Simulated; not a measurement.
# The perfect Nb wire along [110], 9 atoms a period

What gap, if any, does the Nb wire along [110], 9 atoms a period have, and how many channels would it open?

Main program and level: unnamed code; DFT PBE, plane waves, PAW; relaxation of a wire's period; PAW set soft_1, in the first sound run; inputs show where later runs differ.

## Step 1: The starting structure

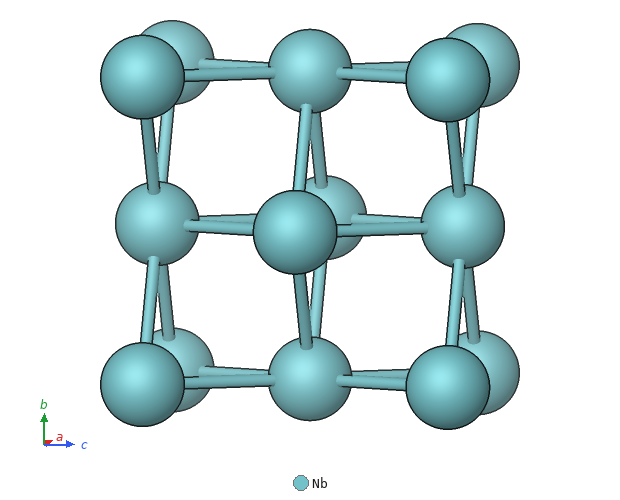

Start, viewed from the side, with the c axis across the page; niobium teal. Some periodic images of atoms are drawn too.

The cell holds 9 atoms: 9 Nb. Cell: a = 10.110 Å, b = 11.481 Å, c = 4.681 Å, α = 90.0°, β = 90.0°, γ = 90.0°. Vacuum lies along a and b. The structure's axis is c.

## Step 2: Relaxation of atoms and period

Band widths follow the bond lengths, so the wire is relaxed first. The atoms and the third cell vector are free; the box across stays fixed as vacuum. A Fermi-Dirac smearing is set since the result may be a metal. The pressure printed is a third of the stress's trace over the whole box, vacuum included; only the stress along the axis is relaxed.

Contents of input.yaml:

```yaml
crystal:
  lattice:
    - [10.11, 0.0, 0.0]
    - [0.0, 11.481, 0.0]
    - [0.0, 0.0, 4.6810468915]
  atoms:
    - { symbol: Nb, position: [0.336300692, 0.703862633, 0.0] }
    - { symbol: Nb, position: [0.5, 0.500002042, 0.0] }
    - { symbol: Nb, position: [0.663699308, 0.703862633, 0.0] }
    - { symbol: Nb, position: [0.336300692, 0.500002042, 0.5] }
    - { symbol: Nb, position: [0.5, 0.296141451, 0.5] }
    - { symbol: Nb, position: [0.5, 0.703862633, 0.5] }
    - { symbol: Nb, position: [0.663699308, 0.500002042, 0.5] }
    - { symbol: Nb, position: [0.336300692, 0.296141451, 0.0] }
    - { symbol: Nb, position: [0.663699308, 0.296141451, 0.0] }
kpoints:
  mp_grid: { grid: [1, 1, 18] }
scf:
  occupations: { method: fermi_dirac, width: 0.05 }
hamiltonian:
  xc: pbe
  pseudopotentials: { kind: paw, paw: { folder: soft_1 } }
relax:
  cell: { fix: [a, b, alpha, beta, gamma] }
  max_steps: 45
  f_tol: 0.03
```

On the command line:

```bash
$ dft run input.yaml --threads 4 --pin off --max-ram 16384MiB --backend cpu --events-out ev --progress --plain --runs-dir out
```

Numbers of over 12 decimals in the logs are rounded to 6 here.

What it wrote:

```text
Engine: dft, aarch64-unknown-linux-gnu
Pseudopotentials: kind: paw
Pseudopotential: Nb, paw, valence charge 13, recommended cutoff 420 eV (normal), soft_1/Nb.paw
Functional definition: PBE
  parameter kappa = 0.804
  parameter beta = 0.066725
  exchange = pbe_x(kappa = kappa, mu = beta*pi^2/3)
  correlation = pbe_c(beta = beta)
Crystal: 9 atoms, lattice volume = 543.343 Å³
Basis set: ecut = 420 eV, 10605 PW (Γ), exchange–correlation on 144×160×64 points (8 copies of the dense FFT grid, shifted against one another)
Bands: 71, of which v1, the nominal top of the filled ones, is band 59 counted from 1 (58 counted from 0)
Symmetry: 8 space group operations
Space group: Pmmm (ITA 47), of the structure as read, at distance tolerance 8.2e-5 Å
k-points: 10 of 18
Non-local potential: Nb, projectors of the file, l = 0: 3, l = 1: 2, l = 2: 2, l = 3: 1
PAW form: soft (Blöchl's): semilocal exchange-correlation on the pseudo side does not see the compensation charge
PAW one-centre angular grid: Nb, 590 points (default); XC on 64 Gauss nodes
Initial density: superposition of atomic densities (neutral atoms: chi_scale 0, normalization atom)
Initial wavefunctions: pseudopotential atomic-orbital guess
Functional: x = pbe(κ = 0.804, μ = 0.219515), c = pbe(β = 0.066725)
SCF iter   1: F=—  HF=-40966.465107 eV  |F-HF|=—  |Δ(HF+E_count)|=         —  Δρ=5.70e-2  dr2=8.25e1  ethr=3.10e-3  ⟨swp⟩=9.7  Hψ=3006  notcnv=0
preconditioner: auto → LDOS  [metal: Δε(μ)=0.037 eV  Ē_g=3.242 eV  σ=0.050 eV  W_gap=0.18  n_scr=82 (ndim 8)  ℏωp=10.7 eV  f_vac=0.446  D(μ)=8.20/eV (n_scr^D=40)  β→1.0]
SCF iter   2: F=—  HF=-40969.274238 eV  |F-HF|=—  |Δ(HF+E_count)|=    2.81e0  Δρ=8.22e-2  dr2=2.27e2  ethr=3.10e-3  ⟨swp⟩=6.9  Hψ=3274  notcnv=0  defer=4  recentre
SCF iter   3: F=—  HF=-40955.119135 eV  |F-HF|=—  |Δ(HF+E_count)|=    1.42e1  Δρ=2.33e-2  dr2=1.53e1  ethr=3.10e-3  ⟨swp⟩=6.3  Hψ=2548  notcnv=0  defer=1
SCF iter   4: F=—  HF=-40953.231447 eV  |F-HF|=—  |Δ(HF+E_count)|=    1.89e0  Δρ=4.62e-3  dr2=5.58e-1  ethr=3.10e-3  ⟨swp⟩=4.4  Hψ=1269  notcnv=0
SCF iter   5: F=—  HF=-40953.197053 eV  |F-HF|=—  |Δ(HF+E_count)|=   3.44e-2  Δρ=1.75e-3  dr2=3.01e-2  ethr=4.77e-4  ⟨swp⟩=4.8  Hψ=1207  notcnv=0
SCF iter   6: F=—  HF=-40953.199747 eV  |F-HF|=—  |Δ(HF+E_count)|=   2.69e-3  Δρ=6.18e-4  dr2=8.93e-3  ethr=2.57e-5  ⟨swp⟩=2.0  Hψ=1171  notcnv=0
SCF iter   7: F=—  HF=-40953.199954 eV  |F-HF|=—  |Δ(HF+E_count)|=   2.07e-4  Δρ=2.16e-4  dr2=1.10e-3  ethr=7.63e-6  ⟨swp⟩=2.0  Hψ=946  notcnv=0
SCF iter   8: F=—  HF=-40953.199968 eV  |F-HF|=—  |Δ(HF+E_count)|=   1.45e-5  Δρ=6.51e-5  dr2=9.95e-5  ethr=9.41e-7  ⟨swp⟩=2.0  Hψ=921  notcnv=0
SCF iter   9: F=—  HF=-40953.200320 eV  |F-HF|=—  |Δ(HF+E_count)|=   3.51e-4  Δρ=2.36e-5  dr2=7.34e-6  ethr=8.50e-8  ⟨swp⟩=2.1  Hψ=948  notcnv=0
SCF iter  10: F=—  HF=-40953.200323 eV  |F-HF|=—  |Δ(HF+E_count)|=   2.79e-6  Δρ=8.93e-6  dr2=1.57e-6  ethr=6.27e-9  ⟨swp⟩=2.7  Hψ=1196  notcnv=0
SCF iter  11: F=—  HF=-40953.200323 eV  |F-HF|=—  |Δ(HF+E_count)|=   4.39e-7  Δρ=3.44e-6  dr2=1.45e-7  ethr=1.34e-9  ⟨swp⟩=2.3  Hψ=951  notcnv=0
SCF iter  12: F=-40953.200323 eV  HF=-40953.200323 eV  |F-HF|=3.67e-9  |Δ(HF+E_count)|=   4.69e-8  Δρ=9.26e-7  dr2=1.32e-8  ethr=8.55e-11  ⟨swp⟩=5.6  Hψ=2226  notcnv=0
SCF 1 converged in 12 iterations: F = -40953.200323 eV  dr2 = 1.32e-8
  greatest PAW one-centre occupation: 0.998 electrons in one spin orbital (limit 2), on the Nb atom at site 1 (counted from 0), in its partial waves of l = 0
relax step   1: F+E_penalty+E_count = -40953.20032314 eV  Δ(F+E_penalty+E_count) = +0.000e0 eV  max|allowed force component| = 2.590e0 eV/Å  Δτ_max = 0.0000 Å  P = -6.660 GPa  Ω = 543.343 Å³  fix = [a, b, alpha, beta, gamma]  reactions: a -6.900, b -5.004 GPa  (12 SCF iters, dr2 threshold 1.00e-7 eV, accepted)
Crystal: 9 atoms, lattice volume = 528.479 Å³
Basis set: ecut = 420 eV, 10353 PW (Γ), exchange–correlation on 144×160×64 points (8 copies of the dense FFT grid, shifted against one another)
Initial density: handed on by an earlier stage of this run
Initial wavefunctions: those handed on with the density
SCF iter   1: F=—  HF=-40956.347576 eV  |F-HF|=—  |Δ(HF+E_count)|=         —  Δρ=1.87e-2  dr2=5.38e0  ethr=3.10e-3  ⟨swp⟩=11.7  Hψ=3224  notcnv=0
preconditioner: auto → LDOS  [metal: Δε(μ)=0.057 eV  Ē_g=2.746 eV  σ=0.050 eV  W_gap=0.26  n_scr=82 (ndim 8)  ℏωp=10.8 eV  f_vac=0.502  D(μ)=8.84/eV (n_scr^D=44)  β→1.0]
SCF iter   2: F=—  HF=-40957.762069 eV  |F-HF|=—  |Δ(HF+E_count)|=    1.41e0  Δρ=2.88e-2  dr2=2.01e1  ethr=3.10e-3  ⟨swp⟩=3.4  Hψ=1493  notcnv=0  recentre
SCF iter   3: F=—  HF=-40955.866340 eV  |F-HF|=—  |Δ(HF+E_count)|=    1.90e0  Δρ=7.05e-3  dr2=7.64e-1  ethr=3.10e-3  ⟨swp⟩=3.1  Hψ=1310  notcnv=0
SCF iter   4: F=—  HF=-40955.793143 eV  |F-HF|=—  |Δ(HF+E_count)|=   7.32e-2  Δρ=1.37e-3  dr2=1.63e-2  ethr=6.53e-4  ⟨swp⟩=2.3  Hψ=1062  notcnv=0
SCF iter   5: F=—  HF=-40955.791313 eV  |F-HF|=—  |Δ(HF+E_count)|=   1.83e-3  Δρ=4.32e-4  dr2=1.99e-3  ethr=1.40e-5  ⟨swp⟩=2.3  Hψ=1117  notcnv=0
SCF iter   6: F=—  HF=-40955.791849 eV  |F-HF|=—  |Δ(HF+E_count)|=   5.36e-4  Δρ=1.76e-4  dr2=3.59e-4  ethr=1.70e-6  ⟨swp⟩=2.0  Hψ=999  notcnv=0
SCF iter   7: F=—  HF=-40955.792150 eV  |F-HF|=—  |Δ(HF+E_count)|=   3.02e-4  Δρ=5.43e-5  dr2=1.86e-5  ethr=3.07e-7  ⟨swp⟩=2.0  Hψ=935  notcnv=0
SCF iter   8: F=—  HF=-40955.792166 eV  |F-HF|=—  |Δ(HF+E_count)|=   1.59e-5  Δρ=2.14e-5  dr2=6.90e-6  ethr=1.59e-8  ⟨swp⟩=2.9  Hψ=1354  notcnv=0
SCF iter   9: F=-40955.792167 eV  HF=-40955.792167 eV  |F-HF|=1.27e-8  |Δ(HF+E_count)|=   4.25e-7  Δρ=5.77e-6  dr2=2.68e-7  ethr=7.69e-10  ⟨swp⟩=3.9  Hψ=2806  notcnv=0
SCF 2 converged in 9 iterations: F = -40955.792167 eV  dr2 = 2.68e-7
relax step   2: F+E_penalty+E_count = -40955.79216670 eV  Δ(F+E_penalty+E_count) = -2.592e0 eV  max|allowed force component| = 1.252e0 eV/Å  Δτ_max = 0.1954 Å  P = -2.267 GPa  Ω = 528.479 Å³  energy of the carried Pulay correction = +5.598e-4 eV  fix = [a, b, alpha, beta, gamma]  reactions: a -2.566, b -1.497 GPa  (9 SCF iters, dr2 threshold 9.00e-7 eV, accepted)
Crystal: 9 atoms, lattice volume = 525.268 Å³
Basis set: ecut = 420 eV, 10313 PW (Γ), exchange–correlation on 144×160×64 points (8 copies of the dense FFT grid, shifted against one another)
iter 1 solved again at ethr=1.19e-3 eV; its pass at ethr=3.10e-3 eV (dr2=1.39e0 eV) is discarded
SCF iter   1: F=—  HF=-40955.992240 eV  |F-HF|=—  |Δ(HF+E_count)|=         —  Δρ=1.37e-2  dr2=1.44e0  ethr=1.19e-3  ⟨swp⟩=1.1  Hψ=3536  notcnv=0
[...]
SCF iter   8: F=—  HF=-40955.825890 eV  |F-HF|=—  |Δ(HF+E_count)|=   8.47e-6  Δρ=1.81e-5  dr2=4.07e-6  ethr=1.30e-8  ⟨swp⟩=2.6  Hψ=969  notcnv=0  defer=3
SCF iter   9: F=-40955.825891 eV  HF=-40955.825891 eV  |F-HF|=2.25e-8  |Δ(HF+E_count)|=   1.08e-6  Δρ=5.30e-6  dr2=3.72e-7  ethr=7.69e-10  ⟨swp⟩=3.7  Hψ=2782  notcnv=0
SCF 3 converged in 9 iterations: F = -40955.825891 eV  dr2 = 3.72e-7
relax step   3: F+E_penalty+E_count = -40955.82589125 eV  Δ(F+E_penalty+E_count) = -3.372e-2 eV  max|allowed force component| = 1.626e0 eV/Å  Δτ_max = 0.1921 Å  P = +1.557 GPa  Ω = 525.268 Å³  energy of the carried Pulay correction = +6.828e-4 eV  fix = [a, b, alpha, beta, gamma]  reactions: a +2.556, b +0.668 GPa  (9 SCF iters, dr2 threshold 9.00e-7 eV, accepted)
[...]
relax step   4: F+E_penalty+E_count = -40956.09319102 eV  Δ(F+E_penalty+E_count) = -2.673e-1 eV  max|allowed force component| = 3.307e-1 eV/Å  Δτ_max = 0.1196 Å  P = -0.300 GPa  Ω = 522.361 Å³  energy of the carried Pulay correction = +7.947e-4 eV  fix = [a, b, alpha, beta, gamma]  reactions: a -0.655, b +0.156 GPa  (9 SCF iters, dr2 threshold 9.00e-7 eV, accepted)
[...]
relax step   5: F+E_penalty+E_count = -40956.11247280 eV  Δ(F+E_penalty+E_count) = -1.928e-2 eV  max|allowed force component| = 1.730e-1 eV/Å  Δτ_max = 0.0424 Å  P = -0.196 GPa  Ω = 523.098 Å³  energy of the carried Pulay correction = +7.663e-4 eV  fix = [a, b, alpha, beta, gamma]  reactions: a -0.028, b -0.226 GPa  (8 SCF iters, dr2 threshold 9.00e-7 eV, accepted)
[...]
relax step   6: F+E_penalty+E_count = -40956.11886225 eV  Δ(F+E_penalty+E_count) = -6.389e-3 eV  max|allowed force component| = 1.493e-2 eV/Å  Δτ_max = 0.0173 Å  P = -0.074 GPa  Ω = 521.767 Å³  energy of the carried Pulay correction = +8.177e-4 eV  fix = [a, b, alpha, beta, gamma]  reactions: a -0.014, b -0.063 GPa  (7 SCF iters, dr2 threshold 9.00e-7 eV, accepted)
[...]
relax step   7: F+E_penalty+E_count = -40956.12018835 eV  Δ(F+E_penalty+E_count) = -1.326e-3 eV  max|allowed force component| = 1.631e-2 eV/Å  Δτ_max = 0.0090 Å  P = +0.008 GPa  Ω = 519.361 Å³  energy of the carried Pulay correction = +9.109e-4 eV  fix = [a, b, alpha, beta, gamma]  reactions: a -0.013, b -0.002 GPa  (8 SCF iters, dr2 threshold 5.34e-8 eV, accepted)
Basis set: ecut = 420 eV, 10193 PW (Γ), exchange–correlation on 144×160×60 points (8 copies of the dense FFT grid, shifted against one another)
Initial wavefunctions: pseudopotential atomic-orbital guess (no wavefunctions were taken with the density)
iter 1 solved again at ethr=6.50e-7 eV; its pass at ethr=3.10e-3 eV (dr2=7.61e-4 eV) is discarded
SCF iter   1: F=—  HF=-40956.119095 eV  |F-HF|=—  |Δ(HF+E_count)|=         —  Δρ=4.07e-5  dr2=1.16e-6  ethr=6.50e-7  ⟨swp⟩=4.4  Hψ=5027  notcnv=0
eigensolver tolerance schedule: the retry pair's looser diagonalisation over-reported the residual by 655.37 of it (diagonalisation noise at 0.16 of the residual, at the tolerance the schedule requests for it); recorded, not acted on — ethr = c·dr2/N_el stays at c = 1.0e-1
preconditioner: auto → LDOS  [metal: Δε(μ)=0.004 eV  Ē_g=2.753 eV  σ=0.050 eV  W_gap=0.02  n_scr=82 (ndim 8)  ℏωp=10.9 eV  f_vac=0.504  D(μ)=13.94/eV (n_scr^D=100)  β→1.0]
SCF iter   2: F=—  HF=-40956.119278 eV  |F-HF|=—  |Δ(HF+E_count)|=   1.83e-4  Δρ=5.43e-6  dr2=2.72e-7  ethr=9.91e-10  ⟨swp⟩=3.5  Hψ=1551  notcnv=0
SCF iter   3: F=—  HF=-40956.119278 eV  |F-HF|=—  |Δ(HF+E_count)|=   1.96e-8  Δρ=2.80e-6  dr2=1.51e-7  ethr=2.33e-10  ⟨swp⟩=2.2  Hψ=1235  notcnv=0
SCF iter   4: F=—  HF=-40956.119278 eV  |F-HF|=—  |Δ(HF+E_count)|=   1.57e-8  Δρ=1.02e-6  dr2=1.01e-8  ethr=1.29e-10  ⟨swp⟩=2.0  Hψ=921  notcnv=0
SCF iter   5: F=—  HF=-40956.119278 eV  |F-HF|=—  |Δ(HF+E_count)|=   1.81e-9  Δρ=2.68e-7  dr2=1.08e-9  ethr=8.67e-12  ⟨swp⟩=2.0  Hψ=962  notcnv=0
SCF iter   6: F=—  HF=-40956.119278 eV  |F-HF|=—  |Δ(HF+E_count)|=  8.00e-11  Δρ=1.17e-7  dr2=1.95e-10  ethr=1.00e-12  ⟨swp⟩=2.4  Hψ=997  notcnv=0
SCF iter   7: F=-40956.119278 eV  HF=-40956.119278 eV  |F-HF|=6.55e-11  |Δ(HF+E_count)|=  3.64e-11  Δρ=5.05e-8  dr2=3.99e-11  ethr=1.00e-12  ⟨swp⟩=5.8  Hψ=2660  notcnv=0
SCF 8 converged in 7 iterations: F = -40956.119278 eV  dr2 = 3.99e-11
relax step   8: F+E_penalty+E_count = -40956.11927796 eV  Δ(F+E_penalty+E_count) = +9.104e-4 eV  max|allowed force component| = 1.642e-2 eV/Å  Δτ_max = 0.0000 Å  P = +0.009 GPa  Ω = 519.361 Å³  fix = [a, b, alpha, beta, gamma]  reactions: a -0.011, b -0.000 GPa  stress off target by 3.88e-2 GPa on what of the cell is left free  SCF on the basis re-selected at this cell (its energy is not comparable with the rows above)  (7 SCF iters)
basis re-selected at this cell: Δ(F+E_penalty+E_count) = +9.104e-4 eV, ΔP = +0.001 GPa vs the last step (what re-selecting the basis moved, of the pressure what is left beyond the Pulay correction that the steps carried, after the strain that the cell walked since its last selection, with what the two solves' SCF thresholds leave and, on support functions, any second-order correction that the steps lacked; it is no measure of the basis error at this ecutwfc). The dense FFT grid was sized anew with the basis: this SCF ran on 72×80×30 points, the steps before it on 72×80×32, so part of this shift can come from that change (see relax.cell in the input reference). [rest of the remark cut]
SCF converged after 7 iterations
Free energy (F): -40956.119278 eV
Harris-Foulkes:  -40956.119278 eV  (|F-HF|=6.55e-11)
Internal energy: -40956.008150 eV  (E = F + TS)
E sigma→0 (E₀):  -40956.063714 eV
Entropy (-TS):   -0.111128 eV (-12.348 meV/atom)
Fermi energy:    3.459864 eV
--- Per-component energies (eV) ---
  E_band       = -2311.023769
  E_kinetic    = 3356.209728
  E_local      = -33439.248813  (includes V_loc(G=0)·N_el)
  E_nonlocal   = 875.038862
  E_hartree    = 14877.560846
  E_xc         = -1479.749065
  E_vxc        = -1789.746832  (∫ρ·V_xc dr)
  E_paw        = -27745.789324  (= ΣΔE_a)
  E_vpaw       = -1068.398096  (= ΣTr[D̂ρ^β])
  E_aug_tail   = 0.000395  (compensation charges beyond the density's cutoff)
  E_ewald      = 2599.969221
  E_smearing   = -0.111128  (= −TS)
  E_closure    = 0.000000  (closes the sum)
  Σ components = -40956.119278   (vs F -40956.119278, Δ=0.00e0)
--- Forces (eV/Å), atoms counted from 1 ---
  atom   1  Nb    -0.00045195     0.00981863     0.00000000
  atom   2  Nb     0.00000000     0.00000000     0.00000000
  atom   3  Nb     0.00045195     0.00981863     0.00000000
  atom   4  Nb    -0.01641546     0.00000000     0.00000000
  atom   5  Nb     0.00000000    -0.00982016     0.00000000
  atom   6  Nb     0.00000000     0.00982016     0.00000000
  atom   7  Nb     0.01641546     0.00000000     0.00000000
  atom   8  Nb    -0.00045195    -0.00981863     0.00000000
  atom   9  Nb     0.00045195    -0.00981863     0.00000000
  max |Σ_I F_I| component: 3.47e-18 eV/Å
--- Stress (GPa, compression-positive) ---
       -0.010975       0.000000       0.000000
        0.000000      -0.000181       0.000000
        0.000000       0.000000       0.038779
  P = ⅓ Tr σ = 0.0092 GPa (0.092 kbar)
--- Relaxed structure (7 steps of the walk, 7 accepted, 1 SCFs on fresh bases) ---
  F+E_penalty+E_count = -40956.11927796 eV   max|allowed force component| = 1.642e-2 eV/Å   (the final SCF, on the basis selected at the relaxed cell)
  cell:  # Å, volume = 519.3606 Å³
    - [10.11, 0.0, 0.0]
    - [0.0, 11.481, 0.0]
    - [0.0, 0.0, 4.474434]
  atoms:
    - { symbol: Nb, position: [0.361455, 0.693427, 0.0] }
    - { symbol: Nb, position: [0.500000, 0.500002042, 0.0] }
    - { symbol: Nb, position: [0.638545, 0.693427, 0.0] }
    - { symbol: Nb, position: [0.348379, 0.500002042, 0.500000] }
    - { symbol: Nb, position: [0.500000, 0.301903, 0.500000] }
    - { symbol: Nb, position: [0.500000, 0.698101, 0.500000] }
    - { symbol: Nb, position: [0.651621, 0.500002042, 0.500000] }
    - { symbol: Nb, position: [0.361455, 0.306577, 0.0] }
    - { symbol: Nb, position: [0.638545, 0.306577, 0.0] }
```

Wall time 45 s (4 threads of Arm Neoverse V2, shared host); peak memory 1.2 GiB.

(Continued in part 2 of 2.)

[Logs are printed without paths, hosts, clocks, repeated set-up lines and the standing remarks that a program may print on its own settings, such as how far it seeks lower states.]

[Hosts, paths, dates, database ids (printed as entryN), source tags and the programs' standing remarks are cut or masked in the printed files.]
